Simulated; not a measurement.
# Hf3GeO8: the cell at several levels of theory, part 3 of 3

The system is Hf3GeO8 built on the tetragonal host prototype, a generated structure that needn't be the ground state.

Plane waves. The steps go on from the part before.

## (4) PBEsol: cell and atoms

It starts from the cell of step 2.

input.yaml reads:

```yaml
crystal:
  lattice:
    - [3.5366560449, 0.0, 0.0]
    - [0.0, 7.111072827, 0.0]
    - [0.0, 0.0, 5.3921182085]
  atoms:
    - { symbol: Hf, position: [0.5, 0.2455812627, 0.4985006771] }
    - { symbol: Hf, position: [0.0, 0.0, -0.0174726792] }
    - { symbol: O, position: [0.5, 0.0, 0.2872431675] }
    - { symbol: O, position: [0.0, 0.2679087346, 0.1690484511] }
    - { symbol: O, position: [0.0, 0.2367450312, 0.6794756153] }
    - { symbol: O, position: [0.5, 0.0, 0.7980680686] }
    - { symbol: Hf, position: [0.5, 0.7544187373, 0.4985006771] }
    - { symbol: Ge, position: [0.0, 0.5, 0.0200717458] }
    - { symbol: O, position: [0.5, 0.5, 0.3585979764] }
    - { symbol: O, position: [0.0, 0.7320912654, 0.1690484511] }
    - { symbol: O, position: [0.0, 0.7632549688, 0.6794756153] }
    - { symbol: O, position: [0.5, 0.5, 0.8594422341] }
kpoints:
  mp_grid: { grid: [6, 4, 4] }
hamiltonian:
  xc: pbesol
scf:
  occupations: { method: fermi_dirac, width: 0.02 }
relax:
  f_tol: 0.005
  cell: {}
```

The program printed:

```text
Engine: dft, x86_64-unknown-linux-gnu
Pseudopotentials: kind: paw
Pseudopotential: Hf, paw, valence charge 26, recommended cutoff 420 eV (normal), Hf.paw
Pseudopotential: O, paw, valence charge 6, recommended cutoff 420 eV (normal), O.paw
Pseudopotential: Ge, paw, valence charge 14, recommended cutoff 420 eV (normal), Ge.paw
Functional definition: PBEsol
  exchange = pbesol_x
  correlation = pbesol_c
Crystal: 12 atoms, lattice volume = 135.609 Å³
Basis set: ecut = 420 eV, 2615 PW (Γ), exchange–correlation on 48×96×80 points (8 copies of the dense FFT grid, shifted against one another)
Bands: 84, of which v1, the nominal top of the filled ones, is band 70 counted from 1 (69 counted from 0)
Symmetry: 4 space group operations
Space group: Pmm2 (ITA 25), of the structure as read, at distance tolerance 5.1e-5 Å
k-points: 36 of 96 (time reversal used)
Non-local potential: Hf, projectors of the file, l = 0: 3, l = 1: 2, l = 2: 2, l = 3: 3
Non-local potential: O, projectors of the file, l = 0: 2, l = 1: 2, l = 2: 1
Non-local potential: Ge, projectors of the file, l = 0: 2, l = 1: 2, l = 2: 3, l = 3: 1
PAW form: soft (Blöchl's): semilocal exchange-correlation on the pseudo side does not see the compensation charge
PAW frozen core: Hf, regenerated for the run's functional, and the local potential with it (the file was generated under x = pbe(κ = 0.804, μ = 0.2195149727645171), c = pbe(β = 0.06672455060314922))
PAW frozen core: O, regenerated for the run's functional, and the local potential with it (the file was generated under x = pbe(κ = 0.804, μ = 0.2195149727645171), c = pbe(β = 0.06672455060314922))
PAW frozen core: Ge, regenerated for the run's functional, and the local potential with it (the file was generated under x = pbe(κ = 0.804, μ = 0.2195149727645171), c = pbe(β = 0.06672455060314922))
PAW one-centre angular grid: Hf, 590 points (default); XC on 64 Gauss nodes
PAW one-centre angular grid: O, 110 points (default); XC on 64 Gauss nodes
PAW one-centre angular grid: Ge, 590 points (default); XC on 64 Gauss nodes
Initial density: superposition of atomic densities (neutral atoms: chi_scale 0, normalization atom), corrected by the library's trained network
Initial wavefunctions: pseudopotential atomic-orbital guess
Functional: x = pbesol(κ = 0.804, μ = 0.12345679012345678), c = pbesol(β = 0.046)
SCF iter   1: F=—  HF=-55549.526375 eV  |F-HF|=—  |Δ(HF+E_count)|=         —  Δρ=1.99e-2  dr2=4.76e-1  ethr=1.77e-3  ⟨swp⟩=6.0  Hψ=9523  notcnv=0  defer=119
preconditioner: auto → Resta (q_TF=auto, 2.743 Å⁻¹)  ε∞=5.1  [insulator: Δε(μ)=1.837 eV  Ē_g=18.247 eV  σ=0.020 eV  W_gap=1.00  n_scr=44 (ndim 8)  ℏωp=36.9 eV  f_vac=0.053  D(μ)=0.00/eV (n_scr^D=0)  ε∞_Penn≈5.1]
SCF iter   2: F=—  HF=-55549.407476 eV  |F-HF|=—  |Δ(HF+E_count)|=   1.19e-1  Δρ=3.97e-3  dr2=1.45e-2  ethr=3.40e-4  ⟨swp⟩=2.0  Hψ=5323  notcnv=0  defer=266
SCF iter   3: F=—  HF=-55549.405516 eV  |F-HF|=—  |Δ(HF+E_count)|=   1.96e-3  Δρ=2.01e-3  dr2=5.36e-3  ethr=1.03e-5  ⟨swp⟩=2.0  Hψ=4644  notcnv=0  defer=266
SCF iter   4: F=—  HF=-55549.405796 eV  |F-HF|=—  |Δ(HF+E_count)|=   2.80e-4  Δρ=1.10e-3  dr2=1.59e-3  ethr=3.83e-6  ⟨swp⟩=2.0  Hψ=5440  notcnv=0  defer=266
SCF iter   5: F=—  HF=-55549.405291 eV  |F-HF|=—  |Δ(HF+E_count)|=   5.05e-4  Δρ=3.23e-4  dr2=1.72e-4  ethr=1.14e-6  ⟨swp⟩=2.0  Hψ=4373  notcnv=0  defer=266
SCF iter   6: F=—  HF=-55549.403882 eV  |F-HF|=—  |Δ(HF+E_count)|=   1.41e-3  Δρ=1.07e-4  dr2=1.95e-5  ethr=1.23e-7  ⟨swp⟩=2.0  Hψ=5277  notcnv=0  defer=266
SCF iter   7: F=—  HF=-55549.404389 eV  |F-HF|=—  |Δ(HF+E_count)|=   5.07e-4  Δρ=4.18e-5  dr2=2.44e-6  ethr=1.39e-8  ⟨swp⟩=2.0  Hψ=4935  notcnv=0  defer=266
SCF iter   8: F=—  HF=-55549.404390 eV  |F-HF|=—  |Δ(HF+E_count)|=   9.82e-7  Δρ=3.07e-5  dr2=1.06e-6  ethr=1.74e-9  ⟨swp⟩=2.0  Hψ=4846  notcnv=0  defer=266
SCF iter   9: F=-55549.404390 eV  HF=-55549.404390 eV  |F-HF|=1.21e-8  |Δ(HF+E_count)|=   2.28e-7  Δρ=6.83e-6  dr2=5.88e-8  ethr=7.14e-11  ⟨swp⟩=3.3  Hψ=12985  notcnv=0
SCF 1 converged in 9 iterations: F = -55549.404390 eV  dr2 = 5.88e-8
relax step   1: F+E_penalty+E_count = -55549.40438992 eV  Δ(F+E_penalty+E_count) = +0.000e0 eV  max|allowed force component| = 8.155e-2 eV/Å  Δτ_max = 0.0000 Å  P = -7.149 GPa  Ω = 135.609 Å³  (9 SCF iters, dr2 threshold 1.00e-7 eV, accepted)
[... from here on, the SCF cycles and remarks between the steps are left out ...]
relax step   2: F+E_penalty+E_count = -55549.53794609 eV  Δ(F+E_penalty+E_count) = -1.336e-1 eV  max|allowed force component| = 3.013e-1 eV/Å  Δτ_max = 0.0369 Å  P = +1.775 GPa  Ω = 129.592 Å³  energy of the carried Pulay correction = +3.044e-2 eV  (8 SCF iters, dr2 threshold 1.20e-6 eV, accepted)
relax step   3: F+E_penalty+E_count = -55549.54470166 eV  Δ(F+E_penalty+E_count) = -6.756e-3 eV  max|allowed force component| = 6.274e-2 eV/Å  Δτ_max = 0.0189 Å  P = +0.186 GPa  Ω = 130.395 Å³  energy of the carried Pulay correction = +2.630e-2 eV  (6 SCF iters, dr2 threshold 1.20e-6 eV, accepted)
relax step   4: F+E_penalty+E_count = -55549.54593653 eV  Δ(F+E_penalty+E_count) = -1.235e-3 eV  max|allowed force component| = 4.012e-2 eV/Å  Δτ_max = 0.0037 Å  P = -0.037 GPa  Ω = 130.397 Å³  energy of the carried Pulay correction = +2.629e-2 eV  (4 SCF iters, dr2 threshold 8.49e-7 eV, accepted)
relax step   5: F+E_penalty+E_count = -55549.54564973 eV  Δ(F+E_penalty+E_count) = +2.868e-4 eV  max|allowed force component| = 1.336e-1 eV/Å  Δτ_max = 0.0082 Å  P = -0.248 GPa  Ω = 130.354 Å³  energy of the carried Pulay correction = +2.651e-2 eV  (7 SCF iters, dr2 threshold 1.01e-7 eV, rejected (line search))
relax step   6: F+E_penalty+E_count = -55549.54708700 eV  Δ(F+E_penalty+E_count) = -1.150e-3 eV  max|allowed force component| = 2.859e-2 eV/Å  Δτ_max = 0.0040 Å  P = -0.024 GPa  Ω = 130.282 Å³  energy of the carried Pulay correction = +2.688e-2 eV  (10 SCF iters, accepted)
relax step   7: F+E_penalty+E_count = -55549.54766008 eV  Δ(F+E_penalty+E_count) = -5.731e-4 eV  max|allowed force component| = 8.299e-3 eV/Å  Δτ_max = 0.0053 Å  P = +0.004 GPa  Ω = 130.204 Å³  energy of the carried Pulay correction = +2.728e-2 eV  (6 SCF iters, dr2 threshold 5.11e-8 eV, accepted)
relax step   8: F+E_penalty+E_count = -55549.54768133 eV  Δ(F+E_penalty+E_count) = -2.124e-5 eV  max|allowed force component| = 3.660e-3 eV/Å  Δτ_max = 0.0010 Å  P = -0.004 GPa  Ω = 130.202 Å³  energy of the carried Pulay correction = +2.729e-2 eV  (6 SCF iters, dr2 threshold 4.30e-9 eV, accepted)
relax step   9: F+E_penalty+E_count = -55549.52519352 eV  Δ(F+E_penalty+E_count) = +2.249e-2 eV  max|allowed force component| = 3.638e-3 eV/Å  Δτ_max = 0.0000 Å  P = -0.302 GPa  Ω = 130.202 Å³  stress off target by 3.38e-1 GPa  SCF on the basis re-selected at this cell (its energy is not comparable with the rows above)  (8 SCF iters)
relax step  10: F+E_penalty+E_count = -55549.52684050 eV  Δ(F+E_penalty+E_count) = -1.647e-3 eV  max|allowed force component| = 1.370e-2 eV/Å  Δτ_max = 0.0024 Å  P = +0.106 GPa  Ω = 129.921 Å³  energy of the carried Pulay correction = +1.454e-3 eV  (6 SCF iters, dr2 threshold 2.85e-7 eV, accepted)
relax step  11: F+E_penalty+E_count = -55549.52661818 eV  Δ(F+E_penalty+E_count) = +2.223e-4 eV  max|allowed force component| = 4.132e-3 eV/Å  Δτ_max = 0.0008 Å  P = +0.006 GPa  Ω = 129.969 Å³  energy of the carried Pulay correction = +1.202e-3 eV  (5 SCF iters, dr2 threshold 4.04e-8 eV, accepted)
relax step  12: F+E_penalty+E_count = -55549.52561505 eV  Δ(F+E_penalty+E_count) = +1.003e-3 eV  max|allowed force component| = 4.140e-3 eV/Å  Δτ_max = 0.0000 Å  P = -0.003 GPa  Ω = 129.969 Å³  stress off target by 1.21e-2 GPa  SCF on the basis re-selected at this cell (its energy is not comparable with the rows above)  (6 SCF iters)
basis re-selected at this cell: Δ(F+E_penalty+E_count) = +1.003e-3 eV, ΔP = -0.009 GPa vs the last step (what re-selecting the basis moved, of the pressure what is left beyond the Pulay correction that the steps carried, after the strain that the cell walked since its last selection, with what the two solves' SCF thresholds leave and, on support functions, any second-order correction that the steps lacked; it is no measure of the basis error at this ecutwfc). This SCF's stress stands 1.21e-2 GPa from its target on what of the cell is left free (relax.cell.stress_tol is 5.00e-2 GPa) and its largest allowed force component is 4.14e-3 eV/Å (relax.f_tol is 5.00e-3 eV/Å): within both
SCF converged after 6 iterations
Free energy (F): -55549.525615 eV
Harris-Foulkes:  -55549.525615 eV  (|F-HF|=2.18e-11)
Internal energy: -55549.525615 eV  (E = F + TS)
E sigma→0 (E₀):  -55549.525615 eV
Fermi energy:    14.499168 eV
--- Per-component energies (eV) ---
  E_band       = -62.146257
  E_kinetic    = 2779.240810
  E_local      = -20988.740231  (includes V_loc(G=0)·N_el)
  E_nonlocal   = -2899.147649
  E_hartree    = 9501.349713
  E_xc         = -1550.484244
  E_vxc        = -1610.700196  (∫ρ·V_xc dr)
  E_paw        = -23625.319152  (= ΣΔE_a)
  E_vpaw       = 3654.481102  (= ΣTr[D̂ρ^β])
  E_aug_tail   = 0.020135  (compensation charges beyond the density's cutoff)
  E_ewald      = -18771.398511
  E_core_change = 4.953514  (= ΣΔE_core)
  E_smearing   = -0.000000  (= −TS)
  E_closure    = 0.000000  (closes the sum)
  Σ components = -55549.525615   (vs F -55549.525615, Δ=0.00e0)
--- Forces (eV/Å), atoms counted from 1 ---
  atom   1  Hf     0.00000000     0.00112598     0.00109502
  atom   2  Hf     0.00000000     0.00000000     0.00124550
  atom   3  O      0.00000000     0.00000000     0.00371272
  atom   4  O     -0.00000000    -0.00281255    -0.00046684
  atom   5  O      0.00000000     0.00076409    -0.00074291
  atom   6  O      0.00000000    -0.00000000    -0.00363460
  atom   7  Hf     0.00000000    -0.00112598     0.00109502
  atom   8  Ge     0.00000000     0.00000000     0.00065860
  atom   9  O      0.00000000    -0.00000000     0.00238630
  atom  10  O     -0.00000000     0.00281255    -0.00046684
  atom  11  O      0.00000000    -0.00076409    -0.00074291
  atom  12  O      0.00000000     0.00000000    -0.00414037
  max |Σ_I F_I| component: 1.32e-6 eV/Å
--- Stress (GPa, compression-positive) ---
        0.008812       0.000000      -0.000000
        0.000000      -0.005000       0.000000
       -0.000000       0.000000      -0.012087
  P = ⅓ Tr σ = -0.0028 GPa (-0.028 kbar)
--- Band table (eV; the first three rows and the last of 36) ---
  k-point 0: bands = ["-47.0648", "-46.5404", "-46.5334", "-15.9903", "-15.8204", "-15.7262", "-15.6541", "-15.4151", "-15.4133", "-15.2608", "-15.2538", "-15.2401", "-10.6194", "-10.6170", "-10.5713", "-10.5582", "-10.4088", "-5.2229", "-3.8513", "-3.7606", "-3.0555", "-2.9349", "-2.8872", "-2.7901", "-2.2952", "3.0512", "3.0516", "3.0553", "3.0759", "3.0803", "3.1003", "3.1267", "3.5796", "3.5956", "3.5957", "3.5995", "3.6018", "3.6143", "3.6188", "3.6271", "3.6302", "3.6352", "3.6376", "3.6573", "3.6578", "3.7265", "6.8366", "7.8692", "8.2635", "8.5382", "8.8215", "9.0585", "9.3054", "9.6347", "9.6980", "10.3054", "10.4934", "10.8549", "11.0002", "11.5006", "11.8094", "11.9137", "12.0173", "12.1104", "12.1890", "12.6257", "12.7665", "13.2031", "13.2494", "13.4289", "15.5166", "18.4186", "18.4902", "18.8033", "19.1940", "19.3940", "19.6109", "19.7720", "20.5963", "21.2397", "21.3399", "21.5651", "22.0170", "22.6842"]
[... 3 lines left out ...]
--- Relaxed structure (10 steps of the walk, 9 accepted, 2 SCFs on fresh bases) ---
  F+E_penalty+E_count = -55549.52561505 eV   max|allowed force component| = 4.140e-3 eV/Å   (the final SCF, on the basis selected at the relaxed cell)
  cell:  # Å, volume = 129.9695 Å³
    - [3.4966149399096946, 0.0, 0.0]
    - [0.0, 7.040029677362203, 0.0]
    - [0.0, 0.0, 5.279818896905743]
  atoms:
    - { symbol: Hf, position: [0.49999999999999994, 0.24650043888904435, 0.49830331982162074] }
    - { symbol: Hf, position: [0.0, 2.795223774594161e-20, -0.01615794974333673] }
    - { symbol: O, position: [0.49999999999999994, 2.795223774594161e-20, 0.28405715436459034] }
    - { symbol: O, position: [5.105272607628108e-36, 0.2676669645110109, 0.17377259325444658] }
    - { symbol: O, position: [-6.807030143504144e-36, 0.24057193795730558, 0.6858345077539383] }
    - { symbol: O, position: [0.49999999999999994, 2.795223774594161e-20, 0.7926355990203537] }
    - { symbol: Hf, position: [0.49999999999999994, 0.7534995611109553, 0.49830331982162074] }
    - { symbol: Ge, position: [0.0, 0.4999999999999999, 0.01819212250056093] }
    - { symbol: O, position: [0.49999999999999994, 0.4999999999999999, 0.3504662164870416] }
    - { symbol: O, position: [3.403515071752072e-36, 0.7323330354889888, 0.17377259325444658] }
    - { symbol: O, position: [-3.403515071752072e-36, 0.7594280620426943, 0.6858345077539383] }
    - { symbol: O, position: [0.49999999999999994, 0.4999999999999999, 0.8549860159107779] }
```

Run time: 35 s. Hardware: 1 × NVIDIA H100 80GB HBM3 with 2 threads of AMD EPYC 7R13 (Zen 3), shared host; peak host memory 1.4 GiB.

The steps:

| step | energy change (meV/atom) | largest force (eV/Å) | pressure (GPa) | volume (Å³/atom) |
| --- | --- | --- | --- | --- |
| 1 | 0.0 | 0.0815 | -7.15 | 11.301 |
| 2 | -11.1 | 0.3013 | 1.78 | 10.799 |
| 3 | -11.7 | 0.0627 | 0.19 | 10.866 |
| 4 | -11.8 | 0.0401 | -0.04 | 10.866 |
| 5* | -11.8 | 0.1336 | -0.25 | 10.863 |
| 6 | -11.9 | 0.0286 | -0.02 | 10.857 |
| 7 | -11.9 | 0.0083 | 0.00 | 10.850 |
| 8 | -11.9 | 0.0037 | 0.00 | 10.850 |
| 9 | -10.1 | 0.0036 | -0.30 | 10.850 |
| 10 | -10.2 | 0.0137 | 0.11 | 10.827 |
| 11 | -10.2 | 0.0041 | 0.01 | 10.831 |
| 12 | -10.1 | 0.0041 | 0.00 | 10.831 |

A star marks a trial step that the optimiser took back.

Steps 9, 12 solve the same cell on a plane-wave basis chosen anew, so the energy can jump there without a move.

The table lists every geometry solved, with passes on a fresh basis, whose energies don't compare exactly with the rows above.

|  | before | after | change |
| --- | --- | --- | --- |
| a (Å) | 3.537 | 3.497 | -1.13 % |
| b (Å) | 7.111 | 7.040 | -1.00 % |
| c (Å) | 5.392 | 5.280 | -2.08 % |
| volume (Å³/atom) | 11.301 | 10.831 | -4.16 % |
| shortest distance (Å) | 1.836 | 1.830 | -0.28 % |
| space group | Pmm2 | Pmm2 | same |

## (5) All levels compared

The summary covers parts 1 to 3.

```
 level  a (Å)  b (Å)  c (Å)  volume (Å³/atom)  space group  SCF geometries
   PBE  3.537  7.111  5.392            11.301         Pmm2              20
r2SCAN  3.498  7.053  5.332            10.962         Pmm2              10
PBEsol  3.497  7.040  5.280            10.831         Pmm2              12
```

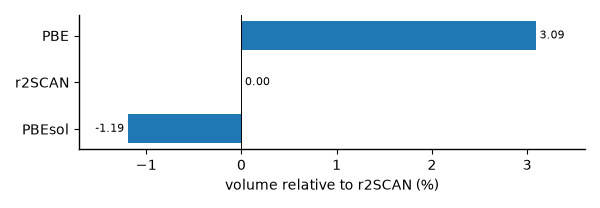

Relaxed volume of each level against r2SCAN.

**Reading.** From the start to the first minimum the volume moved by +16.1 %. PBEsol gives the smallest cell and PBE the largest; they differ by 4.3 % in volume, a mean of 1.4 % in length. The meshes differ: PBE 6×4×6, r2SCAN 6×4×4, PBEsol 6×4×4.
